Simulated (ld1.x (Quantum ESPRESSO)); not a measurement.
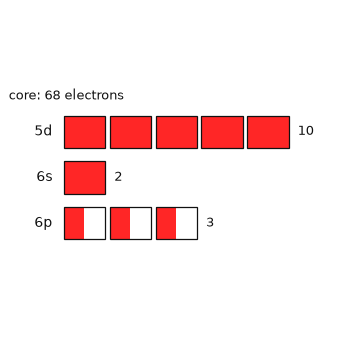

Figure 1. The valence shells of the reference configuration: a box for each of the 2l + 1 orbitals, shaded by the share of the shell that is filled, with the electron count at the right.

# Pseudopotential generation, with input and output: Bi

- system: bismuth (Bi, Z = 83), core [Xe] 4f14, reference valence 5d10 6s2 6p3, valence charge 15.
- method: PAW potential, PBE, scalar-relativistic, made with ld1.x (Quantum ESPRESSO) 7.5

### The input
```
 &input
   title='Bi', zed=83., rel=1, dft='PBE', iswitch=3,
   config='[Xe] 4f14 5d10 6s2 6p3',
   nld=3, rlderiv=2.60, eminld=-4.0, emaxld=5.0, deld=0.02
 /
 &inputp
   pseudotype=3, lpaw=.true., tm=.true., lloc=-1, rcloc=1.50,
   nlcc=.true., new_core_ps=.true., rcore=1.85,
   which_augfun='PSQ', rmatch_augfun=1.90,
   file_pseudopw='Bi.UPF', file_wfcaegen='ae.wfc', file_wfcncgen='nc.wfc', file_beta='beta', file_chi='chi', file_wfcusgen='us.wfc'
 /
6
6S  1  0   2.00   0.00  1.90  2.10  0.0
6S  1  0   0.00   3.25  1.90  2.10  0.0
6P  2  1   3.00   0.00  2.10  2.40  0.0
6P  2  1   0.00   2.75  2.10  2.40  0.0
5D  3  2  10.00   0.00  1.75  1.90  0.0
5D  3  2   0.00  -0.65  1.75  1.90  0.0
 &test
   configts(1)='5d10 6s2 6p3'
 /
```

Hardware: 1 CPU thread, shared host.

Command:
```bash
ld1.x < Bi.in > Bi.out
```

### The program's output
```
     Program LD1 v.7.5
     --------------------------- All-electron run ----------------------------

     Bi
     scalar relativistic calculation

     atomic number is 83.00
     dft =PBE   lsd =0 sic =0 latt =0  beta=0.20 tr2=1.0E-14
     Exchange-correlation= PBE
                           (   1   4   3   4   0   0   0)
     mesh =1283 r(mesh) = 100.09897 a.u. xmin = -7.00 dx = 0.01250
     1 Ry =  13.60569312 eV, c = 137.03599908

     n l     nl                  e(Ry)          e(Ha)          e(eV)
     1 0     1S 1( 2.00)     -6665.5073     -3332.7537    -90688.8472
     2 0     2S 1( 2.00)     -1197.5885      -598.7943    -16294.0217
     2 1     2P 1( 6.00)     -1024.1629      -512.0815    -13934.4465
     3 0     3S 1( 2.00)      -289.0843      -144.5421     -3933.1922
     3 1     3P 1( 6.00)      -239.5522      -119.7761     -3259.2741
     4 0     4S 1( 2.00)       -66.3549       -33.1775      -902.8047
     4 1     4P 1( 6.00)       -50.1307       -25.0653      -682.0624
     3 2     3D 1(10.00)      -189.8837       -94.9419     -2583.5000
     5 0     5S 1( 2.00)       -11.5973        -5.7987      -157.7897
     5 1     5P 1( 6.00)        -7.0454        -3.5227       -95.8579
     4 2     4D 1(10.00)       -31.6089       -15.8044      -430.0605
     4 3     4F 1(14.00)       -11.2154        -5.6077      -152.5933
     5 2     5D 1(10.00)        -1.9905        -0.9953       -27.0822
     6 0     6S 1( 2.00)        -1.0640        -0.5320       -14.4766
     6 1     6P 1( 3.00)        -0.3359        -0.1680        -4.5707

     final scf error:  3.7E-15 reached in  29 iterations

     Etot =  -43061.551493 Ry,  -21530.775746 Ha, -585882.255012 eV

     Ekin =   48864.622193 Ry,   24432.311096 Ha,  664837.054127 eV
     Encl = -107661.855134 Ry,  -53830.927567 Ha,-1464814.162009 eV
     Eh   =   16524.784288 Ry,    8262.392144 Ha,  224831.143949 eV
     Exc  =    -789.102840 Ry,    -394.551420 Ha,  -10736.291080 eV

     normalization and overlap integrals

     s(1S/1S) =  1.000000  <r> =   0.0158  <r2> =    0.0003  r(max) =   0.0096
     s(2S/2S) =  1.000000  <r> =   0.0665  <r2> =    0.0052  r(max) =   0.0561
     s(2P/2P) =  1.000000  <r> =   0.0605  <r2> =    0.0045  r(max) =   0.0471
     s(3S/3S) =  1.000000  <r> =   0.1716  <r2> =    0.0337  r(max) =   0.1582
     s(3P/3P) =  1.000000  <r> =   0.1737  <r2> =    0.0350  r(max) =   0.1582
     s(4S/4S) =  1.000000  <r> =   0.3770  <r2> =    0.1603  r(max) =   0.3565
     s(4P/4P) =  1.000000  <r> =   0.4026  <r2> =    0.1841  r(max) =   0.3748
     s(3D/3D) =  1.000000  <r> =   0.1575  <r2> =    0.0290  r(max) =   0.1295
     s(5S/5S) =  1.000000  <r> =   0.8309  <r2> =    0.7730  r(max) =   0.7739
     s(5P/5P) =  1.000000  <r> =   0.9481  <r2> =    1.0130  r(max) =   0.8553
     s(4D/4D) =  1.000000  <r> =   0.4225  <r2> =    0.2059  r(max) =   0.3795
     s(4F/4F) =  1.000000  <r> =   0.4410  <r2> =    0.2322  r(max) =   0.3434
     s(5D/5D) =  1.000000  <r> =   1.2346  <r2> =    1.7660  r(max) =   1.0316
     s(6S/6S) =  1.000000  <r> =   2.1725  <r2> =    5.3476  r(max) =   1.8798
     s(6P/6P) =  1.000000  <r> =   3.0603  <r2> =   10.8777  r(max) =   2.4441

     ------------------------ End of All-electron run ------------------------

     --------------------- Generating PAW atomic setup --------------------

      Generating local potential from pseudized AE potential:
      Matching radius rcloc =   1.5000

      Local pseudo, rcloc= 1.501 Estimated cut-off energy=    11.21 Ry

      Computing core charge for nlcc:

       r > 1.86 : true rho core
      Core charge pseudized with two Bessel functions
      Integrated core pseudo-charge :   3.89
      Wfc-us  6S rcutus= 2.077  Estimated cut-off energy=    10.77 Ry
      Wfc-us  6S rcutus= 2.077  Estimated cut-off energy=    20.11 Ry
      Wfc-us  6P rcutus= 2.414  Estimated cut-off energy=    12.79 Ry
      Wfc-us  6P rcutus= 2.414  Estimated cut-off energy=    20.87 Ry
      Wfc-us  5D rcutus= 1.880  Estimated cut-off energy=    34.11 Ry
      Wfc-us  5D rcutus= 1.880  Estimated cut-off energy=    53.46 Ry

     Required augmentation: PSQ   radius:    1.900000

 %%%%%%%%%%%%%%%%%%%%%%%%%%%%%%%%%%%%%%%%%%%%%%%%%%%%%%%%%%%%%%%%%%%%%%%%%%%%%%
     Error in routine find_q (1):
     problem finding q
 %%%%%%%%%%%%%%%%%%%%%%%%%%%%%%%%%%%%%%%%%%%%%%%%%%%%%%%%%%%%%%%%%%%%%%%%%%%%%%

     stopping ...
```

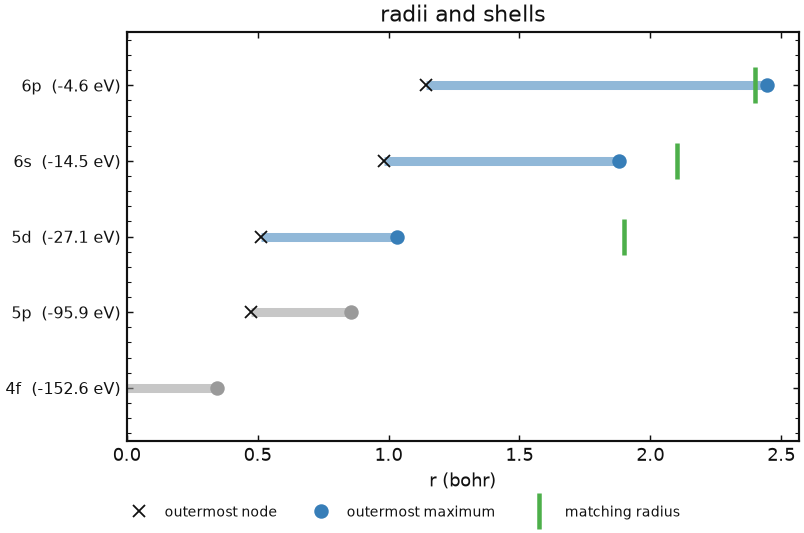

Figure 2. Outer shells of the all-electron reference atom: each bar runs from the outermost node (or the nucleus) to the outermost maximum of u(r); the tick is the radius chosen for the pseudo-wave. Shells without a tick have no pseudo-wave of their own. Levels, nodes and maxima are from ld1.x, scalar-relativistic.

- Radii against the shells: 5d: 1.90 bohr, outside the maximum; 6s: 2.10 bohr, outside the maximum; 6p: 2.40 bohr, between node and maximum.

### Outcome

```
quantity                value
 outcome  ended with an error
```

### What went wrong

The generator stopped with the message “find_q: problem finding q”. In words: no Bessel wave vectors were found that match the logarithmic derivative at the chosen radius.

The calculation behind this lasted 0.2 s of wall time on one thread (processor not recorded).
